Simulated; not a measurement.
**Graphene bilayer (AB) in a perpendicular field**

What dipole does a perpendicular field induce in the graphene bilayer (AB)? A positive field points along +c.

Program: an electronic-structure code. Level of theory: plane-wave DFT, PBEsol-D3(BJ), built-in PAW, in the first sound run; inputs show where later runs differ. Results are calculated unless marked as measured.

## 1. Set-up

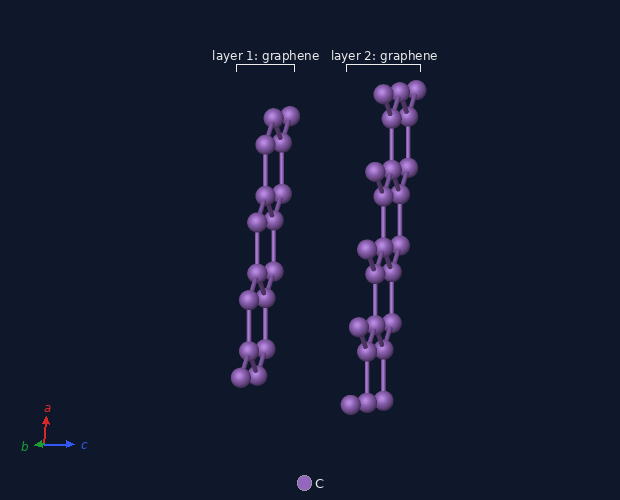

The cell as given, from the side, with the c axis across the page (carbon purple). 4×2×1 cells are drawn. Bonds to atoms that aren't drawn are left out. Some periodic images of atoms are drawn too.

The cell holds 4 atoms: 4 C. Cell: a = 2.467 Å, b = 2.467 Å, c = 21.350 Å, α = 90.0°, β = 90.0°, γ = 120.0°. Regions: layer 1: graphene, 2 atoms (2 C); layer 2: graphene, 2 atoms (2 C). Vacuum lies along c.

## 2. Relaxing the slab

The starting cell is a guess, so the in-plane lattice and the atoms are relaxed first, with the slab cut off from its images along the normal. The program lengthens the vector along the normal by itself, so c and the volume that it reports differ from the typed ones.

File input.yaml:

```yaml
crystal:
  lattice:
    - [2.467, 0.0, 0.0]
    - [-1.2335, 2.1364846711, 0.0]
    - [0.0, 0.0, 21.35]
  atoms:
    - { symbol: C, position: [0.6666666667, 0.3333333333, 0.4215456674] }
    - { symbol: C, position: [0.3333333333, 0.6666666667, 0.4215456674] }
    - { symbol: C, position: [0.0, 0.0, 0.5784543326] }
    - { symbol: C, position: [0.6666666667, 0.3333333333, 0.5784543326] }
  periodic: [true, true, false]
kpoints:
  mp_grid: { grid: [18, 18, 1] }
hamiltonian:
  xc: pbesol
  dispersion: d3bj
scf:
  occupations: { method: fermi_dirac, width: 0.05 }
  convergence: { dr2_threshold: 1.0e-09 }
relax:
  f_tol: 0.004
  max_steps: 90
  cell: {}
output:
  write_potential: true
  write_density: true
  volumetric_format: npy
```

The run is started by

```
dft run input.yaml --threads 2 --pin off --max-ram 3072MiB --backend cpu --events-out ev --progress --plain --runs-dir out
```

Numbers of over 12 decimals in the logs are rounded to 6 here.

The log of the run:

```text
Warning: crystal.periodic: the lattice vector that does not repeat stood 0.000° off the slab's normal, 21.350 Å along it as the deck builds it. The run solves the slab on a vector along the normal, 30.500 Å long, with every atom where it was (on the deck's vector they left 18.00 Å outside them, and the widest stretch free of ions among them is 3.35 Å). A fractional position that the run reports is one of the run's ce [...]
Warning: relax.cell: scf.convergence.dr2_threshold = 1e-9 eV is looser than the 2.24438552865e-10 eV advised for a relaxation that steers and ends on the stress (1e-10 eV for each atom of the cell: 4, times the square of relax.cell.stress_2d_tol = 0.05 N/m over 13.4 Å (the atoms' height at the walk's start and 5 Å past either face), 3.745e-2 GPa, over a crystal's default 0.05). What an SCF threshold leaves in a stress goes as its square root, and in the free energy as the threshold itself, and one threshold admits the most on a small cell: [figures from the program's tests cut] Set scf.convergence.dr2_threshold to 2.24438552865e-10 eV or tighter. [rest of the remark cut]
crystal.periodic: the lattice vector that does not repeat stood 0.000° off the slab's normal, 21.350 Å along it as the deck builds it. The run solves the slab on a vector along the normal, 30.500 Å long, with every atom where it was (on the deck's vector they left 18.00 Å outside them, and the widest stretch free of ions among them is 3.35 Å). A fractional position that the run reports is one of the run's cell, which [...]
Engine: dft, aarch64-unknown-linux-gnu
Pseudopotentials: kind: paw
Pseudopotential: C, paw, valence charge 4, recommended cutoff 420 eV (normal), C.paw
Functional definition: PBEsol
  exchange = pbesol_x
  correlation = pbesol_c
Crystal: 4 atoms, lattice volume = 160.757 Å³
Basis set: ecut = 420 eV, 3035 PW (Γ), exchange–correlation on 36×36×432 points (8 copies of the dense FFT grid, shifted against one another)
Bands: 12, of which v1, the nominal top of the filled ones, is band 8 counted from 1 (7 counted from 0)
Symmetry: 12 space group operations
Space group: P-3m1 (ITA 164), of the structure as read, at distance tolerance 5.4e-5 Å
k-points: 37 of 324
Non-local potential: C, projectors of the file, l = 0: 2, l = 1: 2, l = 2: 1
PAW form: soft (Blöchl's): semilocal exchange-correlation on the pseudo side does not see the compensation charge
PAW frozen core: C, regenerated for the run's functional, and the local potential with it (the file was generated under x = pbe(κ = 0.804, μ = 0.219515), c = pbe(β = 0.066725))
PAW one-centre angular grid: C, 110 points (default); XC on 64 Gauss nodes
Initial density: superposition of atomic densities (neutral atoms: chi_scale 0, normalization atom), corrected by the library's trained network
Initial wavefunctions: pseudopotential atomic-orbital guess
Functional: x = pbesol(κ = 0.804, μ = 0.123457), c = pbesol(β = 0.046)
SCF iter   1: F=—  HF=-987.050268 eV  |F-HF|=—  |Δ(HF+E_count)|=         —  Δρ=1.84e-3  dr2=5.57e-3  ethr=1.77e-3  ⟨swp⟩=9.9  Hψ=4133  notcnv=0
preconditioner: auto → LDOS  [metal: Δε(μ)=0.368 eV  Ē_g=14.867 eV  σ=0.050 eV  W_gap=0.50  n_scr=18 (ndim 8)  ℏωp=11.7 eV  f_vac=0.757  D(μ)=0.12/eV (n_scr^D=2)  β→1.0]
SCF iter   2: F=—  HF=-987.054585 eV  |F-HF|=—  |Δ(HF+E_count)|=   4.32e-3  Δρ=1.08e-3  dr2=7.71e-3  ethr=3.48e-5  ⟨swp⟩=4.2  Hψ=1600  notcnv=0
SCF iter   3: F=—  HF=-987.052625 eV  |F-HF|=—  |Δ(HF+E_count)|=   1.96e-3  Δρ=3.79e-4  dr2=7.45e-4  ethr=3.48e-5  ⟨swp⟩=3.0  Hψ=960  notcnv=0
SCF iter   4: F=—  HF=-987.052419 eV  |F-HF|=—  |Δ(HF+E_count)|=   2.07e-4  Δρ=5.48e-5  dr2=1.35e-5  ethr=4.66e-6  ⟨swp⟩=3.0  Hψ=843  notcnv=0
SCF iter   5: F=—  HF=-987.052419 eV  |F-HF|=—  |Δ(HF+E_count)|=   8.16e-7  Δρ=8.80e-6  dr2=1.48e-7  ethr=8.47e-8  ⟨swp⟩=2.8  Hψ=893  notcnv=0
SCF iter   6: F=—  HF=-987.052434 eV  |F-HF|=—  |Δ(HF+E_count)|=   1.51e-5  Δρ=6.23e-6  dr2=6.21e-8  ethr=9.27e-10  ⟨swp⟩=3.2  Hψ=973  notcnv=0
SCF iter   7: F=—  HF=-987.052434 eV  |F-HF|=—  |Δ(HF+E_count)|=   2.46e-8  Δρ=1.01e-6  dr2=1.47e-9  ethr=3.88e-10  ⟨swp⟩=2.4  Hψ=753  notcnv=0
SCF iter   8: F=-987.052434 eV  HF=-987.052434 eV  |F-HF|=3.25e-11  |Δ(HF+E_count)|=   1.45e-8  Δρ=3.11e-7  dr2=2.37e-10  ethr=6.25e-12  ⟨swp⟩=10.7  Hψ=3103  notcnv=0
SCF 1 converged in 8 iterations: F = -987.052434 eV  dr2 = 2.37e-10
  greatest PAW one-centre occupation: 0.670 electrons in one spin orbital (limit 2), on the C atom at site 3 (counted from 0), in its partial waves of l = 0
relax step   1: F+E_penalty+E_count = -987.05243445 eV  Δ(F+E_penalty+E_count) = +0.000e0 eV  max|allowed force component| = 1.184e-2 eV/Å  Δτ_max = 0.0000 Å  P = -3.009 N/m  Ω = 160.757 Å³  fix = [c, alpha, beta]  reactions: c -0.000 N/m  (8 SCF iters, accepted)
Crystal: 4 atoms, lattice volume = 160.000 Å³
Basis set: ecut = 420 eV, 3023 PW (Γ), exchange–correlation on 36×36×432 points (8 copies of the dense FFT grid, shifted against one another)
Initial density: handed on by an earlier stage of this run
Initial wavefunctions: those handed on with the density
iter 1 solved again at ethr=1.86e-4 eV; its pass at ethr=3.10e-3 eV (dr2=2.97e-2 eV) is discarded
SCF iter   1: F=—  HF=-987.065089 eV  |F-HF|=—  |Δ(HF+E_count)|=         —  Δρ=4.74e-3  dr2=2.95e-2  ethr=1.86e-4  ⟨swp⟩=2.0  Hψ=4107  notcnv=0
preconditioner: auto → LDOS  [metal: Δε(μ)=0.000 eV  Ē_g=14.943 eV  σ=0.050 eV  W_gap=0.00  n_scr=18 (ndim 8)  ℏωp=11.7 eV  f_vac=0.762  D(μ)=0.12/eV (n_scr^D=2)  β→1.0]
SCF iter   2: F=—  HF=-987.072170 eV  |F-HF|=—  |Δ(HF+E_count)|=   7.08e-3  Δρ=2.98e-3  dr2=5.61e-2  ethr=1.84e-4  ⟨swp⟩=4.4  Hψ=1318  notcnv=0
SCF iter   3: F=—  HF=-987.055901 eV  |F-HF|=—  |Δ(HF+E_count)|=   1.63e-2  Δρ=3.10e-4  dr2=1.28e-4  ethr=1.84e-4  ⟨swp⟩=3.7  Hψ=1074  notcnv=0
SCF iter   4: F=—  HF=-987.055907 eV  |F-HF|=—  |Δ(HF+E_count)|=   6.30e-6  Δρ=6.91e-5  dr2=3.20e-6  ethr=8.00e-7  ⟨swp⟩=3.5  Hψ=1069  notcnv=0
SCF iter   5: F=—  HF=-987.055915 eV  |F-HF|=—  |Δ(HF+E_count)|=   7.75e-6  Δρ=8.95e-6  dr2=7.66e-8  ethr=2.00e-8  ⟨swp⟩=3.1  Hψ=892  notcnv=0
SCF iter   6: F=—  HF=-987.055933 eV  |F-HF|=—  |Δ(HF+E_count)|=   1.76e-5  Δρ=2.21e-6  dr2=9.06e-9  ethr=4.78e-10  ⟨swp⟩=3.0  Hψ=885  notcnv=0
SCF iter   7: F=—  HF=-987.055933 eV  |F-HF|=—  |Δ(HF+E_count)|=   4.55e-9  Δρ=1.12e-6  dr2=1.86e-9  ethr=5.66e-11  ⟨swp⟩=2.6  Hψ=849  notcnv=0
SCF iter   8: F=-987.055933 eV  HF=-987.055933 eV  |F-HF|=2.21e-10  |Δ(HF+E_count)|=  7.70e-11  Δρ=1.27e-7  dr2=1.74e-11  ethr=6.25e-12  ⟨swp⟩=9.8  Hψ=2842  notcnv=0
SCF 2 converged in 8 iterations: F = -987.055933 eV  dr2 = 1.74e-11
[...]
Crystal: 4 atoms, lattice volume = 159.468 Å³
iter 1 solved again at ethr=3.96e-4 eV; its pass at ethr=3.10e-3 eV (dr2=6.34e-2 eV) is discarded
SCF iter   1: F=—  HF=-987.076030 eV  |F-HF|=—  |Δ(HF+E_count)|=         —  Δρ=6.94e-3  dr2=6.28e-2  ethr=3.96e-4  ⟨swp⟩=2.0  Hψ=4020  notcnv=0
preconditioner: auto → LDOS  [metal: Δε(μ)=0.335 eV  Ē_g=14.934 eV  σ=0.050 eV  W_gap=0.50  n_scr=18 (ndim 8)  ℏωp=11.8 eV  f_vac=0.758  D(μ)=0.12/eV (n_scr^D=2)  β→1.0]
SCF iter   2: F=—  HF=-987.090650 eV  |F-HF|=—  |Δ(HF+E_count)|=   1.46e-2  Δρ=4.35e-3  dr2=1.18e-1  ethr=3.92e-4  ⟨swp⟩=4.8  Hψ=1380  notcnv=0  defer=1
SCF iter   3: F=—  HF=-987.056455 eV  |F-HF|=—  |Δ(HF+E_count)|=   3.42e-2  Δρ=4.62e-4  dr2=2.60e-4  ethr=3.92e-4  ⟨swp⟩=3.9  Hψ=999  notcnv=0  defer=1
SCF iter   4: F=—  HF=-987.056465 eV  |F-HF|=—  |Δ(HF+E_count)|=   1.07e-5  Δρ=1.09e-4  dr2=1.06e-5  ethr=1.63e-6  ⟨swp⟩=3.4  Hψ=1119  notcnv=0
SCF iter   5: F=—  HF=-987.056470 eV  |F-HF|=—  |Δ(HF+E_count)|=   4.74e-6  Δρ=3.66e-5  dr2=1.65e-6  ethr=6.60e-8  ⟨swp⟩=3.2  Hψ=923  notcnv=0
SCF iter   6: F=—  HF=-987.056489 eV  |F-HF|=—  |Δ(HF+E_count)|=   1.90e-5  Δρ=1.45e-5  dr2=2.94e-7  ethr=1.03e-8  ⟨swp⟩=2.3  Hψ=761  notcnv=0
SCF iter   7: F=—  HF=-987.056489 eV  |F-HF|=—  |Δ(HF+E_count)|=  4.72e-10  Δρ=3.74e-6  dr2=2.16e-8  ethr=1.84e-9  ⟨swp⟩=2.7  Hψ=798  notcnv=0
SCF iter   8: F=-987.056489 eV  HF=-987.056489 eV  |F-HF|=2.55e-10  |Δ(HF+E_count)|=   1.99e-8  Δρ=6.65e-7  dr2=5.77e-10  ethr=6.25e-12  ⟨swp⟩=8.9  Hψ=3517  notcnv=0
SCF 3 converged in 8 iterations: F = -987.056489 eV  dr2 = 5.77e-10
  greatest PAW one-centre occupation: 0.673 electrons in one spin orbital (limit 2), on the C atom at site 3 (counted from 0), in its partial waves of l = 0
relax step   3: F+E_penalty+E_count = -987.05648896 eV  Δ(F+E_penalty+E_count) = -5.563e-4 eV  max|allowed force component| = 1.301e-2 eV/Å  Δτ_max = 0.0387 Å  P = +0.496 N/m  Ω = 159.468 Å³  energy of the carried Pulay correction = +9.278e-4 eV  fix = [c, alpha, beta]  reactions: c +0.000 N/m  (8 SCF iters, accepted)
[...]
relax step   4: F+E_penalty+E_count = -987.05672725 eV  Δ(F+E_penalty+E_count) = -2.383e-4 eV  max|allowed force component| = 5.710e-3 eV/Å  Δτ_max = 0.0183 Å  P = -0.008 N/m  Ω = 159.647 Å³  energy of the carried Pulay correction = +7.982e-4 eV  fix = [c, alpha, beta]  reactions: c -0.000 N/m  (7 SCF iters, accepted)
[...]
relax step   5: F+E_penalty+E_count = -987.05674066 eV  Δ(F+E_penalty+E_count) = -1.341e-5 eV  max|allowed force component| = 2.155e-3 eV/Å  Δτ_max = 0.0042 Å  P = +0.001 N/m  Ω = 159.643 Å³  energy of the carried Pulay correction = +8.012e-4 eV  fix = [c, alpha, beta]  reactions: c +0.000 N/m  (7 SCF iters, accepted)
Initial wavefunctions: pseudopotential atomic-orbital guess (no wavefunctions were taken with the density)
iter 1 solved again at ethr=4.00e-7 eV; its pass at ethr=3.10e-3 eV (dr2=6.41e-5 eV) is discarded
SCF iter   1: F=—  HF=-987.056023 eV  |F-HF|=—  |Δ(HF+E_count)|=         —  Δρ=1.76e-5  dr2=6.41e-8  ethr=4.00e-7  ⟨swp⟩=5.2  Hψ=6226  notcnv=0
eigensolver tolerance schedule: the retry pair's looser diagonalisation over-reported the residual by 997.83 of it (diagonalisation noise at 0.15 of the residual, at the tolerance the schedule requests for it); recorded, not acted on — ethr = c·dr2/N_el stays at c = 1.0e-1
preconditioner: auto → LDOS  [metal: Δε(μ)=0.370 eV  Ē_g=14.918 eV  σ=0.050 eV  W_gap=0.50  n_scr=18 (ndim 8)  ℏωp=11.8 eV  f_vac=0.761  D(μ)=0.12/eV (n_scr^D=2)  β→1.0]
SCF iter   2: F=—  HF=-987.056041 eV  |F-HF|=—  |Δ(HF+E_count)|=   1.84e-5  Δρ=1.05e-6  dr2=1.42e-9  ethr=4.01e-10  ⟨swp⟩=3.8  Hψ=1089  notcnv=0
SCF iter   3: F=—  HF=-987.056041 eV  |F-HF|=—  |Δ(HF+E_count)|=  3.20e-10  Δρ=4.71e-7  dr2=1.09e-9  ethr=6.25e-12  ⟨swp⟩=16.4  Hψ=4061  notcnv=0
SCF iter   4: F=-987.056041 eV  HF=-987.056041 eV  |F-HF|=5.79e-11  |Δ(HF+E_count)|=  1.46e-10  Δρ=1.47e-7  dr2=3.52e-11  ethr=6.25e-12  ⟨swp⟩=10.2  Hψ=2979  notcnv=0
SCF 6 converged in 4 iterations: F = -987.056041 eV  dr2 = 3.52e-11
relax step   6: F+E_penalty+E_count = -987.05604138 eV  Δ(F+E_penalty+E_count) = +6.993e-4 eV  max|allowed force component| = 2.139e-3 eV/Å  Δτ_max = 0.0000 Å  P = -0.026 N/m  Ω = 159.643 Å³  fix = [c, alpha, beta]  reactions: c -0.000 N/m  stress off target by 2.58e-2 N/m on what of the cell is left free  SCF on the basis re-selected at this cell (its energy is not comparable with the rows above)  (4 SCF iters)
basis re-selected at this cell: Δ(F+E_penalty+E_count) = +6.993e-4 eV, ΔP = -0.027 N/m vs the last step (what re-selecting the basis moved, of the pressure what is left beyond the Pulay correction that the steps carried, after the strain that the cell walked since its last selection, with what the two solves' SCF thresholds leave and, on support functions, any second-order correction that the steps lacked; it is no m [...]
WARN: The output density's exchange-correlation potential varies sharply where the density is thin. Do not read a vacuum level from v_tot or v_xc, or from such a field of the output density. On a cell that repeats whose density bears no net charge and no dipole along the vacuum's axis use v_es (v_loc + v_h of the components); under efield.dipole_correction with no amplitude use v_es + v_field, which holds any externa [...]
SCF converged after 4 iterations
Free energy (F): -987.056041 eV
Harris-Foulkes:  -987.056041 eV  (|F-HF|=5.79e-11)
Internal energy: -987.055178 eV  (E = F + TS)
E sigma→0 (E₀):  -987.055610 eV
Entropy (-TS):   -0.000864 eV (-0.216 meV/atom)
Fermi energy:    -4.339473 eV
--- Per-component energies (eV) ---
  E_band       = -215.732166
  E_kinetic    = 363.413970
  E_local      = -25566.181741  (includes V_loc(G=0)·N_el)
  E_nonlocal   = 109.692414
  E_hartree    = 12570.889000
  E_xc         = -190.389916
  E_vxc        = -236.616276  (∫ρ·V_xc dr)
  E_paw        = -381.933437  (= ΣΔE_a)
  E_vpaw       = -27.818746  (= ΣTr[D̂ρ^β])
  E_aug_tail   = 0.000033  (compensation charges beyond the density's cutoff)
  E_ewald      = 12107.676557
  E_disp       = -0.306459  (pairwise vdW)
  E_core_change = 0.084402  (= ΣΔE_core)
  E_smearing   = -0.000864  (= −TS)
  E_closure    = 0.000000  (closes the sum)
  Σ components = -987.056041   (vs F -987.056041, Δ=0.00e0)
--- Forces (eV/Å), atoms counted from 1 ---
  atom   1  C      0.00000000     0.00000000     0.00199586
  atom   2  C      0.00000000    -0.00000000    -0.00213923
  atom   3  C      0.00000000     0.00000000     0.00213923
  atom   4  C      0.00000000    -0.00000000    -0.00199586
  max |Σ_I F_I| component: 7.40e-17 eV/Å
--- 2D stress c σ (N/m, compression-positive) ---
       -0.025792       0.000000      -0.000000
        0.000000      -0.025792      -0.000000
       -0.000000      -0.000000      -0.000000
  P = ½ c Tr σ = -0.0258 N/m
--- Band table (eV; the first three rows and the last of 37) ---
  k-point 0: bands = [... 4 lower, -7.3256, -7.3256, -7.3159, -7.3159, -0.8241, -0.4226, 0.4435, 0.6073]
  k-point 1: bands = [... 4 lower, -7.6262, -7.6124, -7.4863, -7.4737, -0.7259, -0.3226, 0.5445, 0.7088]
  k-point 2: bands = [... 4 lower, -8.4521, -8.4290, -7.9120, -7.8944, -0.4312, -0.0225, 0.8475, 1.0131]
  k-point 36: bands = [... 4 lower, -14.9934, -14.9934, -4.6876, -4.3395, -4.3395, -3.9690, 6.0922, 6.0922]
  the weakly bound empty levels are not read free of the cell's end (no_gap_told)
--- Relaxed structure (5 steps of the walk, 5 accepted, 1 SCFs on fresh bases) ---
  F+E_penalty+E_count = -987.05604138 eV   max|allowed force component| = 2.139e-3 eV/Å   (the final SCF, on the basis selected at the relaxed cell)
  cell:  # Å, volume = 159.6431 Å³
    - [2.458441, 0, 0]
    - [-1.229220, 2.129072, 0]
    - [0, 0, 30.500000]
  atoms:
    - { symbol: C, position: [0.666667, 0.333333, 0.295413] }
    - { symbol: C, position: [0.333333, 0.666667, 0.295399] }
    - { symbol: C, position: [0, -5.567844100546835e-17, 0.404601] }
    - { symbol: C, position: [0.666667, 0.333333, 0.404587] }
```

The job ended after 30 s (2 threads of Arm Neoverse N1, shared host; peak memory 0.42 GiB; 55 s of CPU time).

Relaxation path:

```
step  energy less that of the first step (eV)  largest force component (eV/Å)  volume (Å³)
   1                                   0.0000                          0.0118       160.76
   2                                  -0.0035                          0.0075       160.00
   3                                  -0.0041                          0.0130       159.47
   4                                  -0.0043                          0.0057       159.65
   5                                  -0.0043                          0.0022       159.64
  6*                                  -0.0036                          0.0021       159.64
```

Relaxation steps marked * repeat the geometry before them on a plane-wave basis chosen anew for their cell, so energy and pressure can jump there.

Forces are held to the 12 operations that the run works with; a distortion that breaks them can't arise in this run.

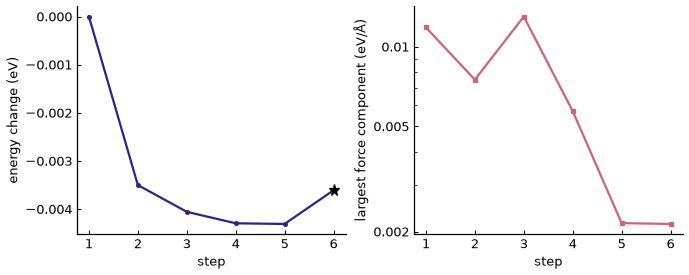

Energy and largest force along the relaxation. Stars mark steps on a basis chosen anew.

```
cell as run  before  after  change
      a (Å)   2.467  2.458  -0.3 %
      b (Å)   2.467  2.458  -0.3 %
```

The atoms that moved most (Å, along periodic axes as changes of fractional coordinates times the final cell, across vacuum about the mean position):

```
atom     dx     dy      dz  length
  C4  0.000  0.000  -0.010   0.010
  C1  0.000  0.000   0.010   0.010
  C2  0.000  0.000   0.010   0.010
  C3  0.000  0.000  -0.010   0.010
```

This step gave:

```yaml
energy_at_zero_smearing: -987.0556 eV
```

The lattice constant a goes from 2.467 to 2.458 Å.

(Continued in part 2 of 4.)

[Logs are printed without paths, hosts, clocks, repeated set-up lines and the standing remarks that a program may print on its own settings, such as how far it seeks lower states.]

[Hosts, paths, dates, database ids (printed as entryN), source tags and the programs' standing remarks are cut or masked in the printed files.]

[Maps of the electrostatic potential energy from the program leave out the sawtooth potential of an applied field or a dipole correction, so their vacuum need not be flat; planar profiles and work functions include it.]
